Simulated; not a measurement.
**Ba on Ta(110): change of the work function**

How does Ba on the hollow site change the work function of Ta(110) as the layer fills?

Program: an electronic-structure code. Level of theory: plane-wave DFT, PBE, built-in PAW. Results are calculated unless marked as measured.

### Step 1. Set-up

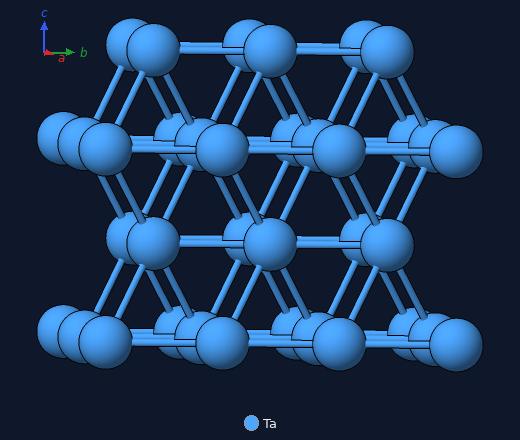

The cell as given, from the side, with the c axis up (tantalum blue). 2×3×1 cells are drawn. Some periodic images of atoms are drawn too.

The cell holds 4 atoms: 4 Ta. Its edges and angles: a = 2.867 Å, b = 2.867 Å, c = 25.022 Å, α = 90.0°, β = 90.0°, γ = 70.5°. Vacuum lies along c.

### Step 2. The clean slab

The bare slab comes first, as the zero from which every change is counted. The two lowest layers are held at bulk places and the upper ones relax. The dipole correction removes the false field that a one-sided slab makes across the periodic vacuum, so each face gets a flat vacuum level of its own.

The input, input.yaml:

```yaml
crystal:
  lattice:
    - [2.3405234457, -1.655, 0.0]
    - [2.3405234457, 1.655, 0.0]
    - [0.0, 0.0, 25.0215703372]
  atoms:
    - { symbol: Ta, position: [0.0, 0.0, 0.3596896549] }
    - { symbol: Ta, position: [0.5, 0.5, 0.453229885] }
    - { symbol: Ta, position: [0.0, 0.0, 0.546770115] }
    - { symbol: Ta, position: [0.5, 0.5, 0.6403103451] }
kpoints:
  mp_grid: { grid: [12, 12, 1] }
hamiltonian:
  xc: pbe
scf:
  occupations: { method: fermi_dirac, width: 0.1 }
  convergence: { dr2_threshold: 1.0e-08 }
efield:
  axis: 3
  dipole_correction: true
  ramp_position: 0.97
  ramp_width: 0.06
relax:
  f_tol: 0.02
  max_steps: 60
  constraints: [{ sites: [0, 1] }]
output:
  write_potential: true
  write_density: true
  volumetric_format: npy
```

The run is started by

```
$ dft run input.yaml --threads 4 --pin off --max-ram 16384MiB --backend cpu --events-out ev --progress --plain --runs-dir out
```

Numbers of over 12 decimals in the logs are rounded to 6 here.

The program printed:

```text
Engine: dft, aarch64-unknown-linux-gnu
Pseudopotentials: kind: paw
Pseudopotential: Ta, paw, valence charge 13, recommended cutoff 420 eV (normal), Ta.paw
Functional definition: PBE
  parameter kappa = 0.804
  parameter beta = 0.066725
  exchange = pbe_x(kappa = kappa, mu = beta*pi^2/3)
  correlation = pbe_c(beta = beta)
Crystal: 4 atoms, lattice volume = 193.845 Å³
Basis set: ecut = 420 eV, 3793 PW (Γ), exchange–correlation on 40×40×360 points (8 copies of the dense FFT grid, shifted against one another)
Bands: 32, of which v1, the nominal top of the filled ones, is band 26 counted from 1 (25 counted from 0)
Symmetry: 4 space group operations
k-points: 43 of 144
Non-local potential: Ta, projectors of the file, l = 0: 3, l = 1: 2, l = 2: 2, l = 3: 1
PAW form: soft (Blöchl's): semilocal exchange-correlation on the pseudo side does not see the compensation charge
PAW one-centre angular grid: Ta, 590 points (default); XC on 64 Gauss nodes
Initial density: superposition of atomic densities (neutral atoms: chi_scale 0, normalization atom), corrected by the library's trained network
Initial wavefunctions: pseudopotential atomic-orbital guess
Functional: x = pbe(κ = 0.804, μ = 0.219515), c = pbe(β = 0.066725)
SCF iter   1: F=—  HF=-39726.805781 eV  |F-HF|=—  |Δ(HF+E_count)|=         —  Δρ=5.76e-3  dr2=1.31e0  ethr=1.77e-3  p=0.000 e·Å  D=2.87e-15 V/Å  ΔV_dip=-0.00 eV  dr2_dipole=3.97e-7  V_vac-E_F(+/−)=4.99/4.99 eV  ⟨swp⟩=7.2  Hψ=6700  notcnv=0
efield: sawtooth ramp at fractional position 0.9700 (set: `efield.ramp_position`, or a place that a band, a saddle search or an elastic batch's reference lends), width 0.0600; the density the first Hamiltonian is built on has a dipole p = 0.000 e·Å; the dipole correction subtracts the counter field D = 2.87e-15 V/Å, which shifts the + side's vacuum level by -0.00 eV against the − side's; the planar-averaged density in the ramp window peaks in size at 1.7e-5 e/Å³
preconditioner: auto → LDOS  [metal: Δε(μ)=0.027 eV  Ē_g=3.845 eV  σ=0.100 eV  W_gap=0.07  n_scr=16 (ndim 8)  ℏωp=11.9 eV  f_vac=0.544  D(μ)=5.69/eV (n_scr^D=18)  β→1.0]
SCF iter   2: F=—  HF=-39726.762830 eV  |F-HF|=—  |Δ(HF+E_count)|=   4.30e-2  Δρ=1.63e-3  dr2=8.36e-3  ethr=1.77e-3  p=0.000 e·Å  D=1.67e-5 V/Å  ΔV_dip=-0.00 eV  dr2_dipole=3.14e-7  V_vac-E_F(+/−)=4.81/4.81 eV  ⟨swp⟩=1.4  Hψ=1741  notcnv=0
SCF iter   3: F=—  HF=-39726.763829 eV  |F-HF|=—  |Δ(HF+E_count)|=   9.99e-4  Δρ=5.10e-4  dr2=2.77e-3  ethr=1.61e-5  p=0.000 e·Å  D=3.06e-6 V/Å  ΔV_dip=-0.00 eV  dr2_dipole=3.37e-9  V_vac-E_F(+/−)=4.83/4.83 eV  ⟨swp⟩=2.9  Hψ=2823  notcnv=0
SCF iter   4: F=—  HF=-39726.763793 eV  |F-HF|=—  |Δ(HF+E_count)|=   3.53e-5  Δρ=1.73e-4  dr2=1.10e-4  ethr=5.34e-6  p=0.000 e·Å  D=2.16e-6 V/Å  ΔV_dip=-0.00 eV  dr2_dipole=3.86e-12  V_vac-E_F(+/−)=4.82/4.82 eV  ⟨swp⟩=2.3  Hψ=2226  notcnv=0
SCF iter   5: F=—  HF=-39726.763804 eV  |F-HF|=—  |Δ(HF+E_count)|=   1.02e-5  Δρ=5.33e-5  dr2=4.45e-6  ethr=2.12e-7  p=0.000 e·Å  D=1.34e-6 V/Å  ΔV_dip=-0.00 eV  dr2_dipole=4.79e-11  V_vac-E_F(+/−)=4.81/4.81 eV  ⟨swp⟩=2.5  Hψ=2216  notcnv=0
SCF iter   6: F=—  HF=-39726.763676 eV  |F-HF|=—  |Δ(HF+E_count)|=   1.27e-4  Δρ=2.05e-5  dr2=1.62e-6  ethr=8.57e-9  p=0.000 e·Å  D=7.02e-7 V/Å  ΔV_dip=-0.00 eV  dr2_dipole=7.72e-16  V_vac-E_F(+/−)=4.81/4.81 eV  ⟨swp⟩=2.7  Hψ=2519  notcnv=0
SCF iter   7: F=—  HF=-39726.763677 eV  |F-HF|=—  |Δ(HF+E_count)|=   4.16e-7  Δρ=5.04e-6  dr2=4.42e-8  ethr=3.12e-9  p=0.000 e·Å  D=3.05e-7 V/Å  ΔV_dip=-0.00 eV  dr2_dipole=1.45e-12  V_vac-E_F(+/−)=4.81/4.81 eV  ⟨swp⟩=2.7  Hψ=2586  notcnv=0
SCF iter   8: F=-39726.763677 eV  HF=-39726.763677 eV  |F-HF|=1.95e-8  |Δ(HF+E_count)|=   7.49e-8  Δρ=1.58e-6  dr2=3.85e-9  ethr=1.92e-11  p=0.000 e·Å  D=1.30e-7 V/Å  ΔV_dip=-0.00 eV  dr2_dipole=1.35e-13  V_vac-E_F(+/−)=4.81/4.81 eV  ⟨swp⟩=10.9  Hψ=10429  notcnv=0
SCF 1 converged in 8 iterations: F = -39726.763677 eV  dr2 = 3.85e-9
  greatest PAW one-centre occupation: 0.999 electrons in one spin orbital (limit 2), on the Ta atom at site 0 (counted from 0), in its partial waves of l = 0
relax step   1: F+E_penalty+E_count = -39726.76367691 eV  Δ(F+E_penalty+E_count) = +0.000e0 eV  max|allowed force component| = 4.148e-1 eV/Å  Δτ_max = 0.0000 Å  (8 SCF iters, accepted)
Initial density: handed on by an earlier stage of this run
Initial wavefunctions: those handed on with the density
iter 1 solved again at ethr=2.39e-3 eV; its pass at ethr=3.10e-3 eV (dr2=1.24e0 eV) is discarded
SCF iter   1: F=—  HF=-39726.839723 eV  |F-HF|=—  |Δ(HF+E_count)|=         —  Δρ=9.90e-3  dr2=1.15e0  ethr=2.39e-3  p=0.000 e·Å  D=1.07e-6 V/Å  ΔV_dip=-0.00 eV  dr2_dipole=5.18e-3  V_vac-E_F(+/−)=4.85/4.85 eV  ⟨swp⟩=1.1  Hψ=5524  notcnv=0
efield: sawtooth ramp at fractional position 0.9700 (set: `efield.ramp_position`, or a place that a band, a saddle search or an elastic batch's reference lends), width 0.0600; the density the first Hamiltonian is built on has a dipole p = 0.000 e·Å; the dipole correction subtracts the counter field D = 1.07e-6 V/Å, which shifts the + side's vacuum level by -0.00 eV against the − side's; the planar-averaged density in the ramp window peaks in size at 9.3e-6 e/Å³
preconditioner: auto → LDOS  [metal: Δε(μ)=0.002 eV  Ē_g=3.957 eV  σ=0.100 eV  W_gap=0.00  n_scr=16 (ndim 8)  ℏωp=11.9 eV  f_vac=0.555  D(μ)=5.52/eV (n_scr^D=18)  β→1.0]
SCF iter   2: F=—  HF=-39726.769059 eV  |F-HF|=—  |Δ(HF+E_count)|=   7.07e-2  Δρ=5.59e-3  dr2=2.66e-1  ethr=2.21e-3  p=0.012 e·Å  D=1.12e-2 V/Å  ΔV_dip=-0.28 eV  dr2_dipole=6.71e-3  V_vac-E_F(+/−)=4.53/4.81 eV  ⟨swp⟩=3.0  Hψ=2184  notcnv=0
SCF iter   3: F=—  HF=-39726.745758 eV  |F-HF|=—  |Δ(HF+E_count)|=   2.33e-2  Δρ=1.82e-3  dr2=2.99e-2  ethr=5.11e-4  p=0.006 e·Å  D=5.53e-3 V/Å  ΔV_dip=-0.14 eV  dr2_dipole=1.11e-3  V_vac-E_F(+/−)=4.69/4.83 eV  ⟨swp⟩=3.1  Hψ=2953  notcnv=0
SCF iter   4: F=—  HF=-39726.742035 eV  |F-HF|=—  |Δ(HF+E_count)|=   3.72e-3  Δρ=4.37e-4  dr2=8.85e-4  ethr=5.74e-5  p=0.006 e·Å  D=5.97e-3 V/Å  ΔV_dip=-0.15 eV  dr2_dipole=2.49e-5  V_vac-E_F(+/−)=4.67/4.82 eV  ⟨swp⟩=2.3  Hψ=2120  notcnv=0
SCF iter   5: F=—  HF=-39726.742229 eV  |F-HF|=—  |Δ(HF+E_count)|=   1.94e-4  Δρ=1.46e-4  dr2=1.02e-4  ethr=1.70e-6  p=0.006 e·Å  D=5.82e-3 V/Å  ΔV_dip=-0.15 eV  dr2_dipole=1.05e-5  V_vac-E_F(+/−)=4.68/4.82 eV  ⟨swp⟩=2.2  Hψ=2050  notcnv=0
SCF iter   6: F=—  HF=-39726.742260 eV  |F-HF|=—  |Δ(HF+E_count)|=   3.15e-5  Δρ=4.66e-5  dr2=2.46e-5  ethr=1.96e-7  p=0.006 e·Å  D=5.53e-3 V/Å  ΔV_dip=-0.14 eV  dr2_dipole=6.35e-6  V_vac-E_F(+/−)=4.68/4.82 eV  ⟨swp⟩=2.4  Hψ=2108  notcnv=0
SCF iter   7: F=—  HF=-39726.742247 eV  |F-HF|=—  |Δ(HF+E_count)|=   1.36e-5  Δρ=1.66e-5  dr2=2.34e-6  ethr=4.72e-8  p=0.006 e·Å  D=5.42e-3 V/Å  ΔV_dip=-0.14 eV  dr2_dipole=1.75e-8  V_vac-E_F(+/−)=4.69/4.82 eV  ⟨swp⟩=2.3  Hψ=1764  notcnv=0
SCF iter   8: F=—  HF=-39726.742124 eV  |F-HF|=—  |Δ(HF+E_count)|=   1.23e-4  Δρ=4.53e-6  dr2=6.33e-8  ethr=4.51e-9  p=0.006 e·Å  D=5.34e-3 V/Å  ΔV_dip=-0.13 eV  dr2_dipole=2.68e-9  V_vac-E_F(+/−)=4.69/4.82 eV  ⟨swp⟩=2.0  Hψ=1815  notcnv=0
SCF iter   9: F=—  HF=-39726.742124 eV  |F-HF|=—  |Δ(HF+E_count)|=   6.07e-8  Δρ=1.58e-6  dr2=1.94e-8  ethr=1.92e-11  p=0.006 e·Å  D=5.32e-3 V/Å  ΔV_dip=-0.13 eV  dr2_dipole=5.10e-9  V_vac-E_F(+/−)=4.69/4.82 eV  ⟨swp⟩=11.3  Hψ=10972  notcnv=0
SCF iter  10: F=-39726.742124 eV  HF=-39726.742124 eV  |F-HF|=1.86e-9  |Δ(HF+E_count)|=   1.34e-8  Δρ=5.82e-7  dr2=1.35e-9  ethr=1.92e-11  p=0.006 e·Å  D=5.31e-3 V/Å  ΔV_dip=-0.13 eV  dr2_dipole=4.44e-10  V_vac-E_F(+/−)=4.69/4.82 eV  ⟨swp⟩=10.0  Hψ=9393  notcnv=0
SCF 2 converged in 10 iterations: F = -39726.742124 eV  dr2 = 1.35e-9
  greatest PAW one-centre occupation: 1.000 electrons in one spin orbital (limit 2), on the Ta atom at site 3 (counted from 0), in its partial waves of l = 0
relax step   2: F+E_penalty+E_count = -39726.74212440 eV  Δ(F+E_penalty+E_count) = +2.155e-2 eV  max|allowed force component| = 7.793e-1 eV/Å  Δτ_max = 0.1926 Å  (10 SCF iters, rejected (line search))
iter 1 solved again at ethr=8.38e-4 eV; its pass at ethr=3.10e-3 eV (dr2=4.36e-1 eV) is discarded
SCF iter   1: F=—  HF=-39726.815844 eV  |F-HF|=—  |Δ(HF+E_count)|=         —  Δρ=5.63e-3  dr2=4.24e-1  ethr=8.38e-4  p=0.006 e·Å  D=5.31e-3 V/Å  ΔV_dip=-0.13 eV  dr2_dipole=4.73e-3  V_vac-E_F(+/−)=4.67/4.80 eV  ⟨swp⟩=1.2  Hψ=4821  notcnv=0
efield: sawtooth ramp at fractional position 0.9700 (set: `efield.ramp_position`, or a place that a band, a saddle search or an elastic batch's reference lends), width 0.0600; the density the first Hamiltonian is built on has a dipole p = 0.006 e·Å; the dipole correction subtracts the counter field D = 5.31e-3 V/Å, which shifts the + side's vacuum level by -0.13 eV against the − side's; the planar-averaged density in the ramp window peaks in size at 5.6e-6 e/Å³
preconditioner: auto → LDOS  [metal: Δε(μ)=0.011 eV  Ē_g=3.847 eV  σ=0.100 eV  W_gap=0.03  n_scr=16 (ndim 8)  ℏωp=11.9 eV  f_vac=0.548  D(μ)=5.97/eV (n_scr^D=30)  β→1.0]
SCF iter   2: F=—  HF=-39726.790130 eV  |F-HF|=—  |Δ(HF+E_count)|=   2.57e-2  Δρ=3.00e-3  dr2=5.27e-2  ethr=8.15e-4  p=-0.002 e·Å  D=-1.66e-3 V/Å  ΔV_dip=0.04 eV  dr2_dipole=2.68e-3  V_vac-E_F(+/−)=4.86/4.82 eV  ⟨swp⟩=2.7  Hψ=2118  notcnv=0
SCF iter   3: F=—  HF=-39726.784850 eV  |F-HF|=—  |Δ(HF+E_count)|=   5.28e-3  Δρ=1.14e-3  dr2=1.41e-2  ethr=1.01e-4  p=0.002 e·Å  D=2.13e-3 V/Å  ΔV_dip=-0.05 eV  dr2_dipole=1.26e-3  V_vac-E_F(+/−)=4.77/4.82 eV  ⟨swp⟩=2.8  Hψ=2591  notcnv=0
SCF iter   4: F=—  HF=-39726.783334 eV  |F-HF|=—  |Δ(HF+E_count)|=   1.52e-3  Δρ=3.41e-4  dr2=1.45e-3  ethr=2.72e-5  p=0.002 e·Å  D=1.77e-3 V/Å  ΔV_dip=-0.04 eV  dr2_dipole=2.49e-4  V_vac-E_F(+/−)=4.77/4.82 eV  ⟨swp⟩=2.0  Hψ=1772  notcnv=0
SCF iter   5: F=—  HF=-39726.783269 eV  |F-HF|=—  |Δ(HF+E_count)|=   6.48e-5  Δρ=1.01e-4  dr2=7.32e-5  ethr=2.78e-6  p=0.002 e·Å  D=1.73e-3 V/Å  ΔV_dip=-0.04 eV  dr2_dipole=4.36e-6  V_vac-E_F(+/−)=4.77/4.82 eV  ⟨swp⟩=2.1  Hψ=1774  notcnv=0
SCF iter   6: F=—  HF=-39726.783249 eV  |F-HF|=—  |Δ(HF+E_count)|=   2.01e-5  Δρ=2.91e-5  dr2=2.16e-6  ethr=1.41e-7  p=0.002 e·Å  D=1.85e-3 V/Å  ΔV_dip=-0.05 eV  dr2_dipole=9.86e-8  V_vac-E_F(+/−)=4.77/4.82 eV  ⟨swp⟩=2.8  Hψ=2503  notcnv=0
SCF iter   7: F=—  HF=-39726.783127 eV  |F-HF|=—  |Δ(HF+E_count)|=   1.22e-4  Δρ=1.01e-5  dr2=3.48e-7  ethr=4.15e-9  p=0.002 e·Å  D=1.92e-3 V/Å  ΔV_dip=-0.05 eV  dr2_dipole=1.11e-8  V_vac-E_F(+/−)=4.77/4.82 eV  ⟨swp⟩=2.3  Hψ=2301  notcnv=0
SCF iter   8: F=—  HF=-39726.783127 eV  |F-HF|=—  |Δ(HF+E_count)|=   2.34e-7  Δρ=2.98e-6  dr2=4.09e-8  ethr=6.70e-10  p=0.002 e·Å  D=1.98e-3 V/Å  ΔV_dip=-0.05 eV  dr2_dipole=1.06e-10  V_vac-E_F(+/−)=4.77/4.82 eV  ⟨swp⟩=2.3  Hψ=2070  notcnv=0
SCF iter   9: F=-39726.783127 eV  HF=-39726.783127 eV  |F-HF|=3.42e-9  |Δ(HF+E_count)|=   3.83e-8  Δρ=1.03e-6  dr2=5.49e-9  ethr=1.92e-11  p=0.002 e·Å  D=1.99e-3 V/Å  ΔV_dip=-0.05 eV  dr2_dipole=6.11e-10  V_vac-E_F(+/−)=4.77/4.82 eV  ⟨swp⟩=10.8  Hψ=10447  notcnv=0
SCF 3 converged in 9 iterations: F = -39726.783127 eV  dr2 = 5.49e-9
relax step   3: F+E_penalty+E_count = -39726.78312741 eV  Δ(F+E_penalty+E_count) = -1.945e-2 eV  max|allowed force component| = 1.779e-2 eV/Å  Δτ_max = 0.0888 Å  (9 SCF iters, accepted)
NSCF: frozen V_eff on 43 k-points
the band table was solved once a step of the walk had ended and its energy, with any forces and stress, was formed, with the checks that follow a solve (7258 applications of the Hamiltonian). They found nothing against the state; the energy, forces and stress were not computed again (output.eigenvalues in the input reference)
WARN: The output density's exchange-correlation potential varies sharply where the density is thin. Do not read a vacuum level from v_tot or v_xc, or from such a field of the output density. On a cell that repeats whose density bears no net charge and no dipole along the vacuum's axis use v_es (v_loc + v_h of the components); under efield.dipole_correction with no amplitude use v_es + v_field, which holds any externa [...]
SCF converged after 9 iterations
Free energy (F): -39726.783127 eV
Harris-Foulkes:  -39726.783127 eV  (|F-HF|=3.42e-9)
Internal energy: -39726.594280 eV  (E = F + TS)
E sigma→0 (E₀):  -39726.688704 eV
Entropy (-TS):   -0.188848 eV (-47.212 meV/atom)
Fermi energy:    4.106388 eV
Dipole field:    D = 0.002028 V/Å  (p = 0.002173 e·Å, saw-weighted, corrected)
Work function:   Φ+ = 4.7668 eV   Φ− = 4.8176 eV
Levels:          The Fermi level and band energies are counted from a zero that moves with the ramp; work functions are not
--- Per-component energies (eV) ---
  E_band       = -1175.816871
  E_kinetic    = 1457.922003
  E_local      = -55624.545257  (includes V_loc(G=0)·N_el)
  E_nonlocal   = 59.651063
  E_hartree    = 27096.646482
  E_xc         = -870.143284
  E_vxc        = -811.251716  (∫ρ·V_xc dr)
  E_paw        = -33585.914433  (= ΣΔE_a)
  E_vpaw       = -450.895849  (= ΣTr[D̂ρ^β])
  E_aug_tail   = 0.000571  (compensation charges beyond the density's cutoff)
  E_efield     = 0.000002  (sawtooth field / dipole correction)
  E_vefield    = 0.002282  (∫n·V_field dr)
  E_ewald      = 21739.788572
  E_smearing   = -0.188848  (= −TS)
  E_closure    = -0.000000  (closes the sum)
  Σ components = -39726.783127   (vs F -39726.783127, Δ=0.00e0)
--- Forces (eV/Å), atoms counted from 1 ---
  atom   1  Ta     0.00000000     0.00000000     0.43128867
  atom   2  Ta     0.00000000     0.00000000    -0.43322396
  atom   3  Ta     0.00000000     0.00000000    -0.01585195
  atom   4  Ta     0.00000000     0.00000000     0.01778537
  max |Σ_I F_I| component: 1.87e-6 eV/Å
--- Band table (eV; the first three rows and the last of 43) ---
  k-point 0: bands = [... 22 lower, 3.5859, 3.8018, 3.9092, 4.4738, 4.5203, 4.6621, 5.1191, 5.3470, ... 2 higher]
  k-point 1: bands = [... 22 lower, 3.5025, 3.7840, 3.9078, 4.2606, 4.4534, 4.7338, 5.0508, 5.2065, ... 2 higher]
  k-point 2: bands = [... 22 lower, 3.3305, 3.6231, 3.8165, 3.9022, 4.1304, 4.4107, 5.2264, 5.4658, ... 2 higher]
  k-point 42: bands = [... 22 lower, 2.9030, 3.3565, 4.2352, 5.6752, 5.9858, 6.4812, 6.5254, 6.5718, ... 2 higher]
--- Relaxed structure (3 steps of the walk, 2 accepted, 0 SCFs on fresh bases) ---
  F+E_penalty+E_count = -39726.78312741 eV   max|allowed force component| = 1.779e-2 eV/Å
  atoms:
    - { symbol: Ta, position: [0.0, 0.0, 0.3596896549] }
    - { symbol: Ta, position: [0.5, 0.5, 0.453230] }
    - { symbol: Ta, position: [0.0, 0.0, 0.546866] }
    - { symbol: Ta, position: [0.5, 0.5, 0.636762] }
```

It took 18 s on 4 threads of Arm Neoverse V2, shared host; peak memory 0.58 GiB; 59 s of CPU time.

The steps of the relaxation:

```csv
step,energy less that of the first step (eV),largest force component (eV/Å)
1,0.0000,0.4148
2,0.0216,0.7793
3,-0.0194,0.0178
```

Relaxation step 2 was tried and not accepted.

Forces are held to the 4 operations that the run works with; a distortion that breaks them can't arise in this run.

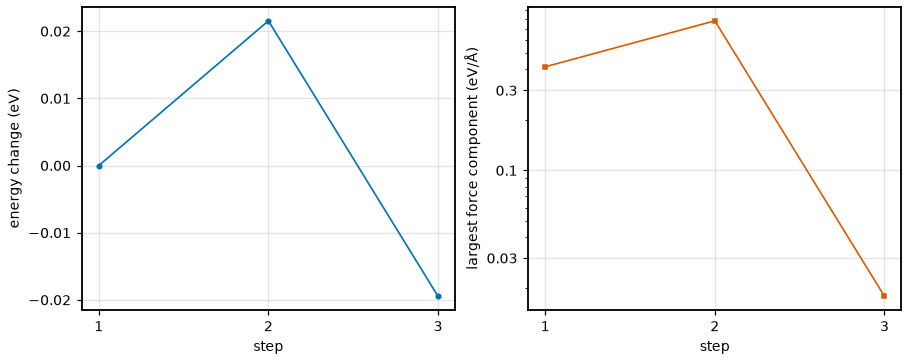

Energy and largest force along the relaxation.

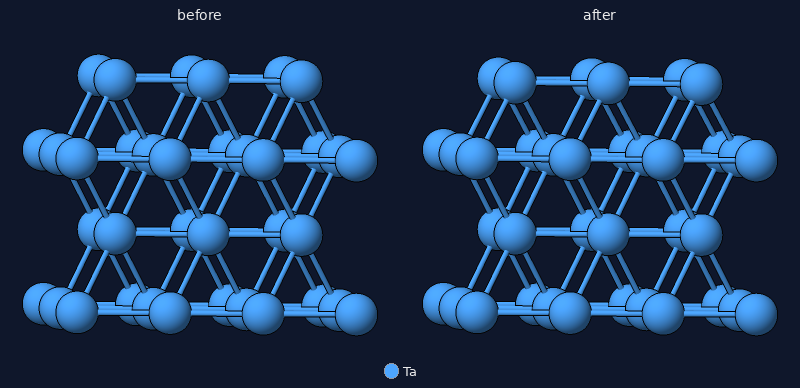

Before and after, at one scale.

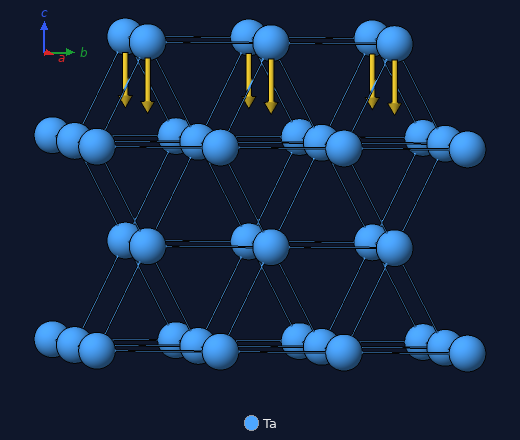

Displacements in the relaxation, exaggerated; the longest in the cell stands for 0.09 Å. 2×3×1 cells are drawn. Some periodic images of atoms are drawn too.

The atoms that moved most (Å):

| atom | dx | dy | dz | length |
| --- | --- | --- | --- | --- |
| Ta4 | 0.000 | 0.000 | -0.089 | 0.089 |

Final coordinates:

```xyz
4
Lattice="2.3405 -1.6550 0.0000 2.3405 1.6550 0.0000 0.0000 0.0000 25.0216" Properties=species:S:1:pos:R:3
Ta    0.0000    0.0000    9.0000
Ta    2.3405    0.0000   11.3405
Ta    0.0000    0.0000   13.6834
Ta    2.3405    0.0000   15.9328
```

This step gave:

- energy at zero smearing: -39726.6887 eV
- work function, upper face: 4.767 eV
- work function, lower face: 4.818 eV
- dipole along the normal: 0.002173 e·Å
- step between the vacuum levels: -0.05074 eV

Running mean over 2.341 Å of the planar mean; the ramp of the sawtooth is left out. Table of electron's electrostatic potential energy less the Fermi level by z:

```csv
z (Å),electron's electrostatic potential energy less the Fermi level (eV)
4,4.82
6,4.62
8,-5.19
10,-10.0
12,-9.96
14,-10.3
16,-10.1
18,3.18
20,4.75
```

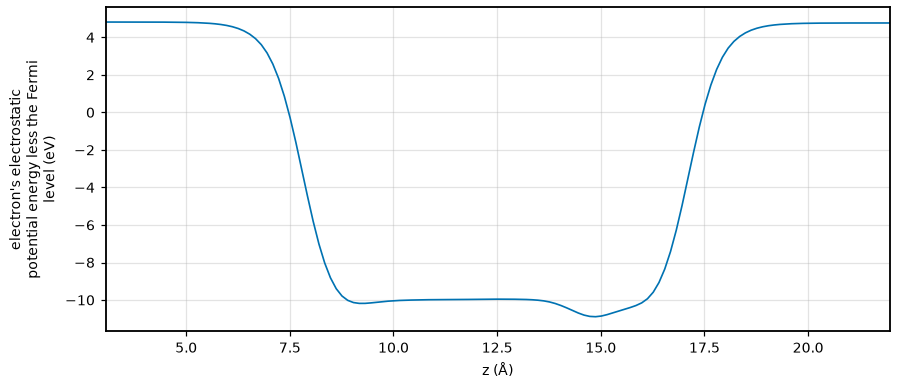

Electron's electrostatic potential energy less the Fermi level, plotted against z.

The relaxation took 3 steps and lowered the energy by 0.019 eV; the largest force on the free atoms ends at 0.018 eV/Å.

The work function of the upper face is 4.77 eV.

(Continued in part 2 of 4.)

[Logs are printed without paths, hosts, clocks, repeated set-up lines and the standing remarks that a program may print on its own settings, such as how far it seeks lower states.]

[Hosts, paths, dates, database ids (printed as entryN), source tags and the programs' standing remarks are cut or masked in the printed files.]

[Maps of the electrostatic potential energy from the program leave out the sawtooth potential of an applied field or a dipole correction, so their vacuum need not be flat; planar profiles and work functions include it.]
